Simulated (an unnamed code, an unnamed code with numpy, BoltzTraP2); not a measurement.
# Band extrema and thermoelectric coefficients of SnO (invented, wurtzite type), part 3 of 4

Aim: where do the bands of SnO (invented, wurtzite type) have their extrema, how heavy are electrons and holes, and what Seebeck coefficient follows?

unnamed code; DFT PBE, scalar-relativistic, plane waves, PAW.

So far. Step 6 (Bands over the whole zone): The path shows an indirect gap of 1.26 eV (valence top at H, conduction bottom between L and M). The least direct gap is 1.51 eV. Step 9 (Curvature at the band edges): The refined gap is 1.256 eV, 40 meV under the value on the ground-state mesh, which misses an extremum.

### 10. Boltzmann transport at constant relaxation time

Boltzmann transport with one relaxation time: doping only moves the chemical potential, and τ drops out of the Seebeck and Hall coefficients.

This step: DFT PBE, scalar-relativistic, plane waves, PAW (unnamed code with numpy post-processing).

This step gave:

```yaml
hole_density_of_states_mass_at_300_k: 5.5 m_e, all valleys
electron_density_of_states_mass_at_300_k: 5.52 m_e, all valleys; rough where light
gap_used: 1.256 eV
```

Rigid bands, constant relaxation time; rows that the mesh does not resolve are left out; y agrees with x. Transport, by row, the first 40 of 48 rows:

```
T (K)  doping (cm^-3, + holes)  mu - E_VBM (eV)  S x (uV/K)  S z (uV/K)  sigma/tau x (1/(Ω m s))  sigma/tau z (1/(Ω m s))  kappa_e/tau x (W/(m K s))  kappa_e/tau z (W/(m K s))  S² sigma/tau x (W/(m K² s))  S² sigma/tau z (W/(m K² s))  R_H, B along z (cm³/C)  Lorenz number (1e-8 V²/K²)  conductivity mass (m_e)  minority/majority carriers  mean S with tau ~ 1/DOS (uV/K)
  300                 -1.00e21            1.329      -115.9       -86.1                  1.71e19                  5.77e19                    1.14e14                    3.60e14                      2.30e11                      4.27e11                -0.00583                        2.13                     0.92                    1.50e-23                           -51.2
  300                 -3.00e20            1.268      -195.4      -166.3                  5.00e18                  2.04e19                    3.13e13                    1.06e14                      1.91e11                      5.65e11                  -0.019                        1.85                    0.833                    5.30e-22                          -132.4
  300                 -1.00e20            1.231      -282.6      -254.1                  1.64e18                  7.13e18                    9.95e12                    3.49e13                      1.31e11                      4.60e11                 -0.0565                        1.75                    0.812                    6.90e-21                          -218.4
  300                 -3.00e19            1.196      -383.6      -355.4                  4.88e17                  2.17e18                    2.93e12                    1.04e13                      7.19e10                      2.75e11                  -0.188                        1.72                    0.805                    8.70e-20                          -318.6
  300                 -1.00e19            1.167      -477.5      -449.4                  1.62e17                  7.28e17                    9.70e11                    3.45e12                      3.71e10                      1.47e11                  -0.562                        1.71                    0.803                    8.10e-19                          -412.2
  300                 -3.00e18            1.135        -581      -552.9                  4.87e16                  2.19e17                    2.90e11                    1.03e12                      1.64e10                      6.68e10                   -1.87                         1.7                    0.802                    9.10e-18                          -515.6
  300                 -1.00e18            1.107      -675.6      -647.5                  1.62e16                  7.29e16                    9.67e10                    3.44e11                       7.41e9                      3.06e10                   -5.62                         1.7                    0.802                    8.30e-17                          -610.2
  300                 -1.00e17            1.047        -874      -845.9                  1.62e15                  7.29e15                     9.67e9                    3.44e10                       1.24e9                       5.22e9                   -56.2                         1.7                    0.802                    8.30e-15                          -808.5
  300                  1.00e17           0.2089       857.6       834.8                  3.60e15                  4.63e15                    1.77e10                    1.78e10                       2.65e9                       3.23e9                    29.1                         1.5                    0.715                    8.30e-15                           827.2
  300                  1.00e18           0.1493       659.2       636.4                  3.60e16                  4.63e16                    1.77e11                    1.78e11                      1.56e10                      1.88e10                    2.91                         1.5                    0.715                    8.30e-17                           628.8
  300                  3.00e18           0.1209       564.6       541.7                  1.08e17                  1.39e17                    5.31e11                    5.34e11                      3.44e10                      4.07e10                   0.972                         1.5                    0.715                    9.10e-18                           534.2
  300                  1.00e19           0.0894         461       438.1                  3.59e17                  4.62e17                    1.77e12                    1.78e12                      7.63e10                      8.86e10                   0.294                        1.51                    0.716                    8.10e-19                           430.6
  300                  3.00e19           0.0601       366.7       343.6                  1.08e18                  1.37e18                    5.36e12                    5.37e12                      1.45e11                      1.62e11                  0.0999                        1.52                    0.719                    8.70e-20                           336.4
  300                  1.00e20           0.0258       264.5       240.8                  3.56e18                  4.46e18                    1.83e13                    1.82e13                      2.49e11                      2.59e11                  0.0321                        1.58                     0.73                    6.90e-21                           234.3
  300                  3.00e20          -0.0121       174.8       149.5                  1.05e19                  1.24e19                    5.83e13                    5.63e13                      3.21e11                      2.77e11                  0.0127                        1.73                     0.76                    5.30e-22                           143.5
  300                  1.00e21           -0.078        93.9        65.7                  3.36e19                  3.23e19                    2.20e14                    1.90e14                      2.97e11                      1.40e11                 0.00544                        2.11                    0.849                    1.30e-23                              55
  600                 -1.00e21            1.298        -193      -169.4                  1.64e19                  4.96e19                    1.92e14                    6.02e14                      6.10e11                      1.42e12                -0.00561                           2                     1.03                    8.40e-12                          -121.1
  600                 -3.00e20            1.217        -287      -257.5                  4.94e18                  1.64e19                    5.73e13                    1.83e14                      4.07e11                      1.09e12                 -0.0188                        1.89                    0.966                    1.30e-10                          -209.4
  600                 -1.00e20            1.155      -378.6      -347.7                  1.65e18                  5.63e18                    1.90e13                    6.09e13                      2.36e11                      6.80e11                 -0.0565                        1.85                    0.947                     1.30e-9                            -300
  600                 -3.00e19            1.091      -481.3      -449.9                  4.94e17                  1.71e18                    5.68e12                    1.83e13                      1.14e11                      3.46e11                  -0.188                        1.83                    0.941                     1.60e-8                          -402.3
  600                 -1.00e19            1.033      -575.7      -544.2                  1.65e17                  5.71e17                    1.89e12                    6.08e12                      5.46e10                      1.69e11                  -0.565                        1.83                    0.939                     1.40e-7                          -496.5
  600                 -3.00e18           0.9707      -679.3      -647.8                  4.94e16                  1.71e17                    5.68e11                    1.82e12                      2.28e10                      7.19e10                   -1.88                        1.83                    0.939                     1.60e-6                          -600.1
  600                 -1.00e18           0.9139      -773.9      -742.4                  1.65e16                  5.72e16                    1.91e11                    6.10e11                       9.86e9                      3.15e10                   -5.65                        1.83                    0.938                     1.40e-5                          -694.7
  600                 -1.00e17           0.7949        -965      -938.6                  1.65e15                  5.73e15                    3.68e10                    7.80e10                       1.54e9                       5.05e9                   -55.8                        2.79                    0.937                      0.0014                          -888.6
  600                  1.00e17           0.4559       937.8       897.6                  3.40e15                  3.46e15                    4.37e10                    5.51e10                       2.99e9                       2.78e9                    48.6                        2.31                    0.825                      0.0014                           893.4
  600                  1.00e18           0.3369       741.2       704.9                  3.40e16                  3.44e16                    3.51e11                    2.69e11                      1.87e10                      1.71e10                    4.88                        1.58                    0.826                     1.40e-5                           697.6
  600                  3.00e18           0.2801       646.5       610.3                  1.02e17                  1.03e17                    1.05e12                    8.00e11                      4.26e10                      3.84e10                    1.63                        1.58                    0.826                     1.60e-6                             603
  600                  1.00e19           0.2175       542.9       506.6                  3.40e17                  3.44e17                    3.51e12                    2.67e12                      1.00e11                      8.82e10                   0.489                        1.58                    0.827                     1.40e-7                           499.3
  600                  3.00e19             0.16       448.5       412.1                  1.02e18                  1.03e18                    1.05e13                    8.01e12                      2.05e11                      1.74e11                   0.164                        1.58                    0.829                     1.60e-8                           404.9
  600                  1.00e20           0.0952       345.7       309.1                  3.38e18                  3.36e18                    3.54e13                    2.68e13                      4.04e11                      3.21e11                  0.0503                        1.61                    0.835                     1.30e-9                           301.9
  600                  3.00e20            0.031       253.8       216.7                  1.01e19                  9.61e18                    1.08e14                    8.11e13                      6.48e11                      4.51e11                  0.0177                        1.66                    0.852                    1.30e-10                           209.7
  600                  1.00e21          -0.0568       160.1       123.1                  3.28e19                  2.74e19                    3.73e14                    2.71e14                      8.41e11                      4.15e11                 0.00615                        1.82                    0.908                    7.00e-12                           117.7
  900                 -1.00e21            1.253      -238.6      -219.4                  1.58e19                  4.50e19                    2.44e14                    6.74e14                      8.97e11                      2.17e12                -0.00531                        1.69                      1.1                     1.10e-7                          -180.6
  900                 -3.00e20            1.145      -337.8        -315                  4.77e18                  1.42e19                    7.36e13                    2.10e14                      5.45e11                      1.41e12                 -0.0179                        1.67                     1.07                     1.40e-6                          -271.9
  900                 -1.00e20            1.056      -431.1      -407.2                  1.60e18                  4.82e18                    2.47e13                    7.07e13                      2.96e11                      7.99e11                  -0.054                        1.67                     1.06                     1.30e-5                          -363.1
  900                 -3.00e19           0.9612      -533.8      -509.9                  4.79e17                  1.46e18                    7.80e12                    2.16e13                      1.36e11                      3.78e11                   -0.18                        1.71                     1.05                     1.50e-4                          -465.3
  900                 -1.00e19           0.8757      -623.7        -603                  1.60e17                  4.87e17                    3.76e12                    8.13e12                      6.24e10                      1.77e11                  -0.534                        2.15                     1.05                      0.0014                          -556.4
  900                 -3.00e18           0.7832      -678.3      -692.3                  5.01e16                  1.49e17                    4.91e12                    5.52e12                      2.31e10                      7.15e10                   -1.56                        6.83                     1.03                       0.015                          -625.2
  900                 -1.00e18           0.7058      -489.4        -691                  2.20e16                  5.80e16                    9.78e12                    9.46e12                       5.26e9                      2.77e10                   -1.56                        31.6                        -                        0.11                          -508.7
  900                 -1.00e17           0.6305       189.2      -352.1                  1.74e16                  2.97e16                    1.22e13                    1.72e13                       6.24e8                       3.69e9                    4.98                        71.5                        -                        0.76                            68.4
```

Mean of the diagonal. The Seebeck coefficient by p-type doping:

```
p-type doping (cm^-3)  300 K (μV/K)  600 K (μV/K)  900 K (μV/K)
               1.0e17           850           924           197
               1.0e18           652           729           612
               3.0e18           557           634           656
               1.0e19           453           531           575
               3.0e19           359           436           482
               1.0e20           257           334           379
               3.0e20           166           241           286
               1.0e21          84.5           148           188
```

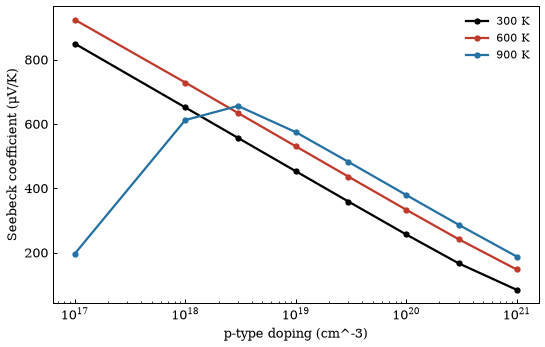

Seebeck coefficient, plotted against p-type doping.

The density of states has structure finer than the step of the table below, so its rows give means over 0.2 eV, whole bins alone (the curve runs from -1.5 to 2.74 eV). Peaks (eV: height): -1.26: 2.47, -0.60: 2.71, 1.46: 3.93, 2.04: 3.17, 2.70: 2.08.

Density of states against energy, zero at the valence-band maximum; means over each step:

```
energy (eV)  density of states (states/eV/cell)
       -1.4                                1.74
       -1.2                                2.19
       -1.0                                2.03
       -0.8                                2.29
       -0.6                                2.63
       -0.4                                1.95
       -0.2                                1.74
        0.0                               0.505
        0.2                                   0
        0.4                                   0
        0.6                                   0
        0.8                                   0
        1.0                                   0
        1.2                               0.194
        1.4                                2.42
        1.6                                2.87
        1.8                                2.67
        2.0                                2.76
        2.2                                2.07
        2.4                                1.72
        2.6                                1.73
```

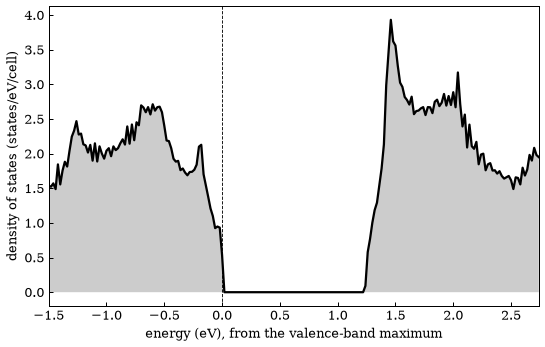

Density of states against energy.

The hot, lightly doped rows show conduction by both carriers. Its onset is set by the gap, which a semilocal level does not get right.

Settings: bands on 18×18×10 points, 1432 star functions (5 a point), sums on 99×99×63; no shift of the gap.

The thermal density-of-states mass of electrons, 5.5 mₑ, agrees with 5.0 mₑ from the curvature and the valley count.

Wall times in the study that this comes from, which may hold more runs than are used here (unnamed code, PBE, SnO, 4 atoms, cutoff 420 eV), all on 2 threads of Arm Neoverse N1, shared host:

| run | k-mesh | dense mesh | runs | wall time |
| --- | --- | --- | --- | --- |
| SCF | 6×6×4 | – | 1 | 2.4 s |
| cell relaxation | 6×6×4 | – | 1 | 37 s |
| cell relaxation | 9×9×6 | – | 2 | 34 to 37 s each |
| SCF, dense-mesh levels and bands, from a saved state | 9×9×6 | 18×18×10 | 1 | 48 s |
| SCF and states at listed k-points, from a saved state | 9×9×6 | – | 3 | 14 to 25 s each |

(Continued in part 4 of 4.)

[Launcher and loader lines and one remark on files are left out of these logs.]

[Logs are printed without paths, hosts, clocks, repeated set-up lines and the standing remarks that a program may print on its own settings, such as how far it seeks lower states.]

[Hosts, paths, dates, database ids (printed as entryN), source tags and the programs' standing remarks are cut or masked in the printed files.]
